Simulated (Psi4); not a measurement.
# CH6F2Si2: single-point calculation

CH6F2Si2, SMILES C[SiH2][SiH](F)F, computed with MP2/6-31G*, RHF (Psi4 1.11).

The geometry comes from this level: PBE0-D4/def2-TZVP.

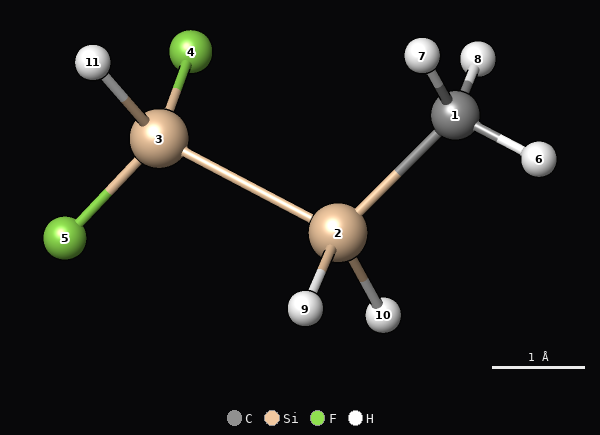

*The structure (ball-and-stick view, seen at a tilt; atoms are numbered from 1 in the order of the input).*

Bond lengths as drawn: C–H 1.09 Å, C–Si 1.87 Å, F–Si 1.59 to 1.60 Å, H–Si 1.48 to 1.49 Å and Si–Si 2.34 Å.

### Input (ch6f2si2.dat)
```
memory 1600 MB

molecule mol {
  0 1
  C     -1.201900     0.555800     1.159700
  Si    -0.084000     0.821700    -0.321600
  Si     1.152100    -1.117600    -0.774200
  F      0.151700    -2.342900    -0.993500
  F      1.979700    -0.947500    -2.126700
  H     -1.781500     1.457600     1.368100
  H     -0.619700     0.313200     2.051300
  H     -1.899500    -0.263600     0.974200
  H      0.884600     1.924000    -0.066100
  H     -0.873200     1.165400    -1.535900
  H      2.116800    -1.539000     0.272600
  symmetry c1
}

set globals {
  basis 6-31G*
  reference rhf
  scf_type df
  num_frozen_docc 13
  guess modhuckel
}

e, wfn = energy("mp2", return_wfn=True)
print_variables()
```

Launched with:
```bash
psi4 -n 1 ch6f2si2.dat ch6f2si2.out
```

### Log
```
Psi4 1.11 release

   => Loading Basis Set <=

    Name: 6-31G*
    Role: ORBITAL
    Keyword: BASIS

         ---------------------------------------------------------
                                   SCF
                              RHF Reference
                        1 Threads,   1525 MiB Core
         ---------------------------------------------------------

  ==> Geometry <==

    Molecular point group: c1
    Full point group: C1

    Geometry (in Angstrom), charge = 0, multiplicity = 1:

       Center              X                  Y                   Z               Mass
    ------------   -----------------  -----------------  -----------------  -----------------
         C           -1.681937494085     1.100807993779     1.810886721301    12.000000000000
         SI          -0.564037494085     1.366707993779     0.329586721301    27.976926534650
         SI           0.672062505915    -0.572592006221    -0.123013278699    27.976926534650
         F           -0.328337494085    -1.797892006221    -0.342313278699    18.998403162730
         F            1.499662505915    -0.402492006221    -1.475513278699    18.998403162730
         H           -2.261537494085     2.002607993779     2.019286721301     1.007825032230
         H           -1.099737494085     0.858207993779     2.702486721301     1.007825032230
         H           -2.379537494085     0.281407993779     1.625386721301     1.007825032230
         H            0.404562505915     2.469007993779     0.585086721301     1.007825032230
         H           -1.353237494085     1.710407993779    -0.884713278699     1.007825032230
         H            1.636762505915    -0.993992006221     0.923786721301     1.007825032230

  Running in c1 symmetry.

  Rotational constants: A =      0.16805  B =      0.05787  C =      0.04704 [cm^-1]
  Rotational constants: A =   5038.07197  B =   1734.92891  C =   1410.20650 [MHz]
  Nuclear repulsion =  301.557082841753527

  Charge       = 0
  Multiplicity = 1
  Electrons    = 58
  Nalpha       = 29
  Nbeta        = 29

  ==> Algorithm <==

  SCF Algorithm Type is DF.
  DIIS enabled.
  MOM disabled.
  Fractional occupation disabled.
  Guess Type is MODHUCKEL.
  Energy threshold   = 1.00e-08
  Density threshold  = 1.00e-08
  Integral threshold = 1.00e-12

  ==> Primary Basis <==

  Basis Set: 6-31G*
    Blend: 6-31G*
    Number of shells: 46
    Number of basis functions: 95
    Number of Cartesian functions: 95
    Spherical Harmonics?: false
    Max angular momentum: 2

   => Loading Basis Set <=

    Name: (6-31G* AUX)
    Role: JKFIT
    Keyword: DF_BASIS_SCF

  ==> Integral Setup <==

  DFHelper Memory: AOs need 0.047 GiB; user supplied 1.118 GiB.
  SCF_SUBTYPE=INCORE selected. In-core MEM_DF algorithm will be used.
  Using in-core AOs.

  ==> MemDFJK: Density-Fitted J/K Matrices <==

    J tasked:                   Yes
    K tasked:                   Yes
    wK tasked:                   No
    Memory [MiB]:              1144
    Algorithm:                 Core
    Schwarz Cutoff:           1E-12
    Mask sparsity (%):       4.1219
    Fitting Condition:        1E-10

   => Auxiliary Basis Set <=

  Basis Set: (6-31G* AUX)
    Blend: CC-PVDZ-JKFIT
    Number of shells: 198
    Number of basis functions: 653
    Number of Cartesian functions: 653
    Spherical Harmonics?: false
    Max angular momentum: 3

  Minimum eigenvalue in the overlap matrix is 4.3968952838E-03.
  Reciprocal condition number of the overlap matrix is 6.9573299016E-04.
    Using symmetric orthogonalization.

  ==> Pre-Iterations <==

   -------------------------------------------------------
    Irrep   Nso     Nmo     Nalpha   Nbeta   Ndocc  Nsocc
   -------------------------------------------------------
     A         95      95      29      29      29       0
   -------------------------------------------------------
    Total      95      95      29      29      29       0
   -------------------------------------------------------

  ==> Iterations <==

                           Total Energy        Delta E     RMS |[F,P]|

   @DF-RHF iter   1:  -817.04864458217560   -8.17049e+02   2.02587e-02 DIIS/ADIIS
   @DF-RHF iter   2:  -818.11302527258749   -1.06438e+00   4.59582e-03 DIIS/ADIIS
   @DF-RHF iter   3:  -818.18977789530811   -7.67526e-02   1.90854e-03 DIIS/ADIIS
   @DF-RHF iter   4:  -818.20350823552030   -1.37303e-02   3.24595e-04 DIIS/ADIIS
   @DF-RHF iter   5:  -818.20414119806776   -6.32963e-04   9.25274e-05 DIIS
   @DF-RHF iter   6:  -818.20420609968653   -6.49016e-05   2.25773e-05 DIIS
   @DF-RHF iter   7:  -818.20421095052188   -4.85084e-06   5.47818e-06 DIIS
   @DF-RHF iter   8:  -818.20421133453578   -3.84014e-07   9.75921e-07 DIIS
   @DF-RHF iter   9:  -818.20421134930245   -1.47667e-08   2.68094e-07 DIIS
   @DF-RHF iter  10:  -818.20421135013316   -8.30710e-10   1.11783e-07 DIIS
   @DF-RHF iter  11:  -818.20421135021968   -8.65157e-11   2.62522e-08 DIIS
   @DF-RHF iter  12:  -818.20421135022616   -6.48015e-12   5.91814e-09 DIIS
  Energy and wave function converged.

  ==> Post-Iterations <==

    Orbital Energies [Eh]
    ---------------------

    Doubly Occupied:

       1A    -68.842629     2A    -68.766729     3A    -26.295216
       4A    -26.294834     5A    -11.225405     6A     -6.191229
       7A     -6.127929     8A     -4.299195     9A     -4.297920
      10A     -4.296318    11A     -4.234075    12A     -4.233920
      13A     -4.233390    14A     -1.596736    15A     -1.578314
      16A     -0.962553    17A     -0.791991    18A     -0.711874
      19A     -0.704645    20A     -0.686069    21A     -0.668717
      22A     -0.650711    23A     -0.633093    24A     -0.580142
      25A     -0.577004    26A     -0.549881    27A     -0.482358
      28A     -0.471191    29A     -0.410028

    Virtual:

      30A      0.113930    31A      0.133736    32A      0.176708
      33A      0.210021    34A      0.239106    35A      0.255078
      36A      0.261616    37A      0.275174    38A      0.286267
      39A      0.313220    40A      0.352093    41A      0.393171
      42A      0.404848    43A      0.426930    44A      0.494531
      45A      0.519323    46A      0.524749    47A      0.577291
      48A      0.699540    49A      0.733415    50A      0.773508
      51A      0.808653    52A      0.853287    53A      0.880612
      54A      0.889259    55A      0.910345    56A      0.970506
      57A      0.990895    58A      1.057194    59A      1.152797
      60A      1.157968    61A      1.188956    62A      1.206658
      63A      1.275437    64A      1.350345    65A      1.395959
      66A      1.446490    67A      1.468369    68A      1.519076
      69A      1.546769    70A      1.585082    71A      1.661109
      72A      1.673946    73A      1.719197    74A      1.835276
      75A      2.010476    76A      2.013058    77A      2.017236
      78A      2.118398    79A      2.131941    80A      2.141901
      81A      2.147789    82A      2.149764    83A      2.315865
      84A      2.345563    85A      2.491717    86A      2.520946
      87A      2.588655    88A      2.591862    89A      3.176859
      90A      3.218627    91A      3.283044    92A      3.315402
      93A      4.396261    94A      4.594137    95A      4.787627

    Final Occupation by Irrep:
              A
    DOCC [    29 ]
    NA   [    29 ]
    NB   [    29 ]

  @DF-RHF Final Energy:  -818.20421135022616

   => Energetics <=

    Nuclear Repulsion Energy =            301.5570828417535267
    One-Electron Energy =               -1736.7343968320119529
    Two-Electron Energy =                 616.9731026400322662
    Total Energy =                       -818.2042113502261600

Computation Completed

Properties will be evaluated at   0.000000,   0.000000,   0.000000 [a0]

Properties computed using the SCF density matrix

 Multipole Moments:

 ------------------------------------------------------------------------------------
     Multipole            Electronic (a.u.)      Nuclear  (a.u.)        Total (a.u.)
 ------------------------------------------------------------------------------------

 L = 1.  Multiply by 2.5417464519 to convert [e a0] to [Debye]
 Dipole X            :          5.5779858           -5.8393948           -0.2614090
 Dipole Y            :         -7.4976186            8.0250312            0.5274126
 Dipole Z            :         -7.4483439            8.2547580            0.8064141
 Magnitude           :                                                    0.9984000

 ------------------------------------------------------------------------------------

	total time  =          1 seconds =       0.02 minutes

  //>>>>>>>>>>>>>>>>>>>>>>>>>>>>>>>>>>>//
  //               DFMP2               //
  //<<<<<<<<<<<<<<<<<<<<<<<<<<<<<<<<<<<//

   => Loading Basis Set <=

    Name: (6-31G* AUX)
    Role: RIFIT
    Keyword: DF_BASIS_MP2

	 --------------------------------------------------------
	                          DF-MP2
	      2nd-Order Density-Fitted Moller-Plesset Theory
	              RMP2 Wavefunction,   1 Threads

	 --------------------------------------------------------

   => Auxiliary Basis Set <=

  Basis Set: (6-31G* AUX)
    Blend: CC-PVDZ-RI
    Number of shells: 138
    Number of basis functions: 404
    Number of Cartesian functions: 468
    Spherical Harmonics?: true
    Max angular momentum: 3

	 --------------------------------------------------------
	                 NBF =    95, NAUX =   404
	 --------------------------------------------------------
	   CLASS    FOCC     OCC    AOCC    AVIR     VIR    FVIR
	   PAIRS      13      29      16      66      66       0
	 --------------------------------------------------------

	-----------------------------------------------------------
	 ==================> DF-MP2 Energies <====================
	-----------------------------------------------------------
	 Reference Energy          =    -818.2042113502261600 [Eh]
	 Singles Energy            =      -0.0000000000000000 [Eh]
	 Same-Spin Energy          =      -0.1598829696919324 [Eh]
	 Opposite-Spin Energy      =      -0.4740706214898501 [Eh]
	 Correlation Energy        =      -0.6339535911817826 [Eh]
	 Total Energy              =    -818.8381649414079675 [Eh]
	-----------------------------------------------------------
	 ================> DF-SCS-MP2 Energies <==================
	-----------------------------------------------------------
	 SCS Same-Spin Scale       =       0.3333333333333333 [-]
	 SCS Opposite-Spin Scale   =       1.2000000000000000 [-]
	 SCS Same-Spin Energy      =      -0.0532943232306441 [Eh]
	 SCS Opposite-Spin Energy  =      -0.5688847457878201 [Eh]
	 SCS Correlation Energy    =      -0.6221790690184643 [Eh]
	 SCS Total Energy          =    -818.8263904192446034 [Eh]
	-----------------------------------------------------------

	total time  =          0 seconds =       0.00 minutes

  Variable Map:
  ----------------------------------------------------------------------------
  "CURRENT CORRELATION ENERGY"           =>      -0.633953591182
  "CURRENT ENERGY"                       =>    -818.838164941408
  "CURRENT REFERENCE ENERGY"             =>    -818.204211350226
  "CUSTOM SCS-MP2 CORRELATION ENERGY"    =>      -0.622179069018
  "CUSTOM SCS-MP2 TOTAL ENERGY"          =>    -818.826390419245
  "DD SOLVATION ENERGY"                  =>       0.000000000000
  "HF KINETIC ENERGY"                    =>     817.544014718412
  "HF POTENTIAL ENERGY"                  =>   -1635.748226068638
  "HF TOTAL ENERGY"                      =>    -818.204211350226
  "HF VIRIAL RATIO"                      =>       2.000807536499
  "MP2 CORRELATION ENERGY"               =>      -0.633953591182
  "MP2 DOUBLES ENERGY"                   =>      -0.633953591182
  "MP2 OPPOSITE-SPIN CORRELATION ENERGY" =>      -0.474070621490
  "MP2 SAME-SPIN CORRELATION ENERGY"     =>      -0.159882969692
  "MP2 SINGLES ENERGY"                   =>      -0.000000000000
  "MP2 TOTAL ENERGY"                     =>    -818.838164941408
  "NUCLEAR REPULSION ENERGY"             =>     301.557082841754
  "ONE-ELECTRON ENERGY"                  =>   -1736.734396832012
  "PCM POLARIZATION ENERGY"              =>       0.000000000000
  "PE ENERGY"                            =>       0.000000000000
  "SCF ITERATION ENERGY"                 =>    -818.204211350226
  "SCF ITERATIONS"                       =>      12.000000000000
  "SCF TOTAL ENERGY"                     =>    -818.204211350226
  "SCS-MP2 CORRELATION ENERGY"           =>      -0.622179069018
  "SCS-MP2 TOTAL ENERGY"                 =>    -818.826390419245
  "TWO-ELECTRON ENERGY"                  =>     616.973102640032

  Array Variable Map:
  ----------------------------------------------------------------------------
  "CURRENT DIPOLE"                       =>      -0.261409030453 ... 0.806414123006 1 by 3
  "SCF DIPOLE"                           =>      -0.261409030453 ... 0.806414123006 1 by 3
  "SCF TOTAL ENERGIES"                   =>    -817.048644582176 ... -818.204211350226 1 by 12

    Psi4 run time: 0:00:01.26
```

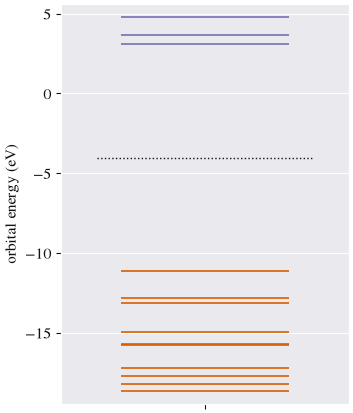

*Orbital energies near the frontier (SCF reference); the dotted line parts filled from empty levels, and levels within 0.02 eV of each other stand side by side.*

Highest filled −11.16 eV, lowest empty 3.10 eV, 14.26 eV apart.

### Summary

| quantity | value |
| --- | --- |
| outcome | converged |
| total energy | −818.838165 hartree |
| SCF energy | −818.204211 hartree |
| MP2 energy | −818.838165 hartree |
| correlation energy | −0.633954 hartree |
| basis functions | 95 |
| HOMO of the SCF reference | −11.16 eV |
| LUMO of the SCF reference | 3.10 eV |
| hardware | 1 thread of Intel Xeon (Granite Rapids), 16 GiB of memory available, shared host |
| wall time | 2.2 s |
| peak memory | 0.24 GiB |
